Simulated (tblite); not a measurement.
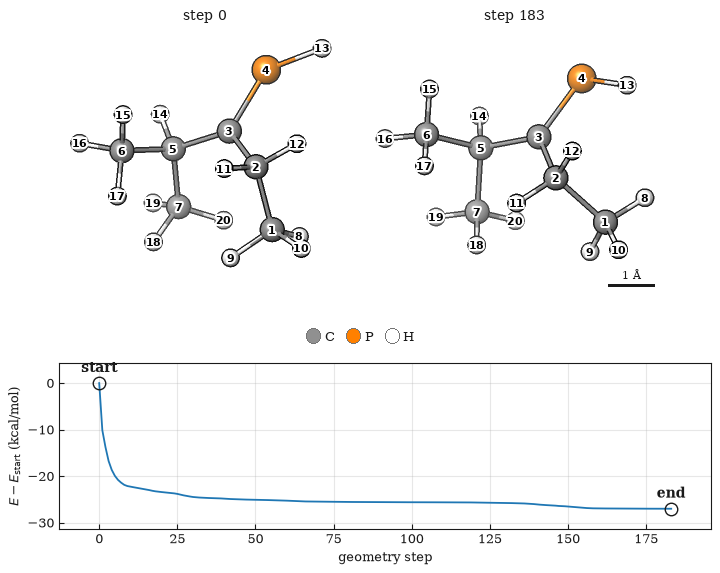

First and last geometry of a relaxation of C6H13P, with the history of the run. Style: ball-and-stick. Shown at a tilt.

These are results of GFN2-xTB geometry optimisation, gas phase in tblite 0.8.0, not measurements. 

Question: Read the history and describe the run.

Answer: It converged. The atom that moves furthest after the best rigid fit is H9 (1.43 Å). Largest moves by element: H 1.43 Å, C 0.55 Å, P 0.23 Å. Some distances before and after: P4–H13 1.479 → 1.404 Å, C1–C2 1.475 → 1.531 Å, C1–H10 1.141 → 1.088 Å, C7–H19 1.126 → 1.088 Å. Among the angles between lasting bonds that change: C3–P4–H13 123.3° → 96.8°, C2–C3–P4 117.0° → 123.3°, C5–C7–H20 115.7° → 110.4°. Among other motions, groups turn about C2–C3 by about 45°, C5–C7 by about 40°, C5–C6 by about 20°. Over 183 geometry steps the energy falls by 27.0 kcal/mol. The run took 1.4 s on 1 thread of Arm Neoverse V1, on a shared host.

```tsv
step	E − E(0), kcal/mol
0	0.00
1	-10.13
2	-13.74
3	-16.73
4	-18.64
5	-19.92
6	-20.79
7	-21.39
8	-21.86
9	-22.12
10	-22.26
19	-23.34
28	-24.25
37	-24.73
46	-25.01
56	-25.17
65	-25.41
74	-25.50
83	-25.55
92	-25.57
101	-25.61
110	-25.62
119	-25.64
128	-25.74
137	-25.91
147	-26.40
156	-26.85
165	-26.95
174	-26.98
183	-27.00
```
